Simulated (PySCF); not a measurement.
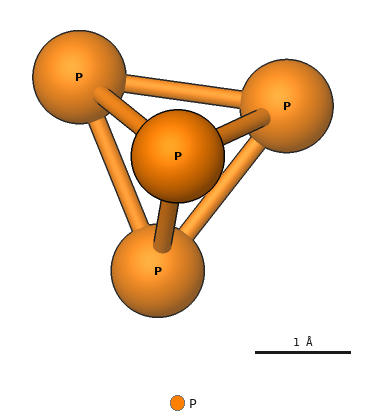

**Figure 1.** The structure (ball-and-stick view, seen at a tilt).

## NMR shielding calculation of P$_{4}$

- system: P$_{4}$ (phosphorus tetramer), SMILES p12p3p1p23
- method: GIAO PBE0/pcSseg-3 NMR shielding, non-relativistic, gas phase (PySCF 2.14.0)

The geometry comes from this level: PBE0-D3(BJ)/def2-SVP.

The input:
```
{"job": {"kind": "nmr", "xc": "PBE0", "basis": "pcSseg-3", "pop": true}, "charge": 0, "multiplicity": 1}
P      1.235819    -0.202008    -0.532006
P     -0.450430     1.204570    -0.381749
P     -0.827299    -0.963205    -0.455703
P      0.079911    -0.064727     1.336447
```

The first line tells a small driver script what to run in PySCF; the rest is the geometry in Å.

Run as:
```bash
OMP_NUM_THREADS=1 python <driver script> task.json out
```

The program's output:
```
coarse grid: 6496 points
cycle   1  E = -1365.0357400747  dE =  6.425e-01  |g| = 2.385e-01  |ddm| = 1.763e+00
cycle   2  E = -1365.0359752546  dE = -2.352e-04  |g| = 1.751e-01  |ddm| = 3.002e-01
cycle   3  E = -1365.0414432125  dE = -5.468e-03  |g| = 6.434e-02  |ddm| = 1.372e-01
cycle   4  E = -1365.0422845812  dE = -8.414e-04  |g| = 5.767e-03  |ddm| = 4.509e-02
cycle   5  E = -1365.0422930726  dE = -8.491e-06  |g| = 9.061e-04  |ddm| = 5.003e-03
final grid: 47704 points
cycle   6  E = -1365.0511238491  dE = -4.246e-05  |g| = 2.607e-03  |ddm| = 2.906e-02
cycle   7  E = -1365.0511229697  dE =  8.794e-07  |g| = 2.671e-03  |ddm| = 3.912e-03
cycle   8  E = -1365.0511243673  dE = -1.398e-06  |g| = 1.300e-03  |ddm| = 3.118e-03
cycle   9  E = -1365.0511248779  dE = -5.106e-07  |g| = 1.583e-04  |ddm| = 1.171e-03
cycle  10  E = -1365.0511248824  dE = -4.495e-09  |g| = 9.653e-05  |ddm| = 1.656e-04
cycle  11  E = -1365.0511248845  dE = -2.147e-09  |g| = 3.400e-06  |ddm| = 6.677e-05
cycle  12  E = -1365.0511248845  dE = -3.865e-12  |g| = 8.310e-07  |ddm| = 4.639e-06
```

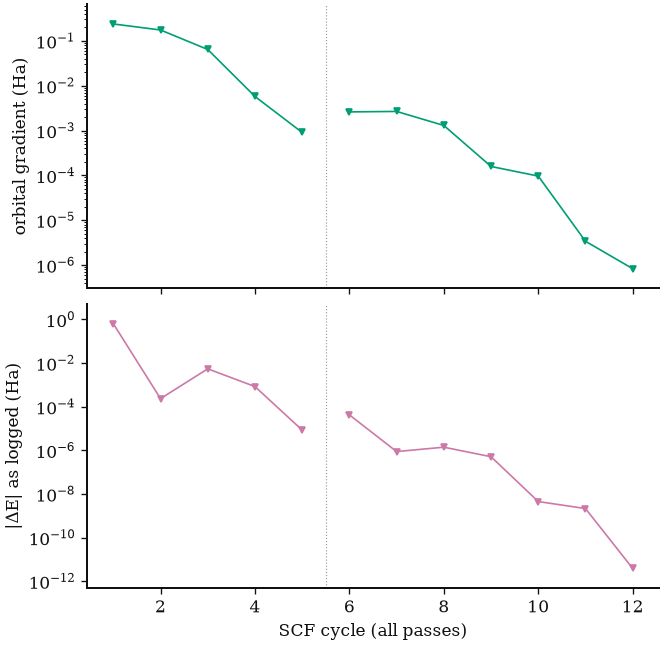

**Figure 2.** Convergence of the self-consistent field: orbital gradient and size of the energy change against the SCF cycle. The dotted line marks the change from a coarse to the final integration grid. The first 5 cycles use a coarse grid, the final grid takes over at cycle 6, and the field converges after 12 cycles in all.

```
converged SCF energy = -1365.0511248845

GIAO shielding tensors (ppm)
atom      isotropic    diamagn.    paramagn.     s11        s22        s33       span
  0 P      869.267     967.609     -98.342    564.953   1020.960   1021.887    456.934
  1 P      869.633     967.623     -97.990    565.009   1021.451   1022.438    457.428
  2 P      869.089     967.622     -98.533    564.927   1020.910   1021.431    456.504
  3 P      869.317     967.629     -98.312    564.962   1021.001   1021.989    457.027
```

Summary:

- outcome: converged
- total energy: −1365.051125 hartree
- HOMO: −7.60 eV
- LUMO: −0.84 eV
- dipole moment: 0.00 D
- isotropic shielding, P: 869.1 to 869.6 ppm
- hardware: 1 CPU thread, shared host
- wall time: 32 s
- peak memory: 1 GiB

Hardware: one thread of Arm Neoverse V1. The machine was shared with other jobs.
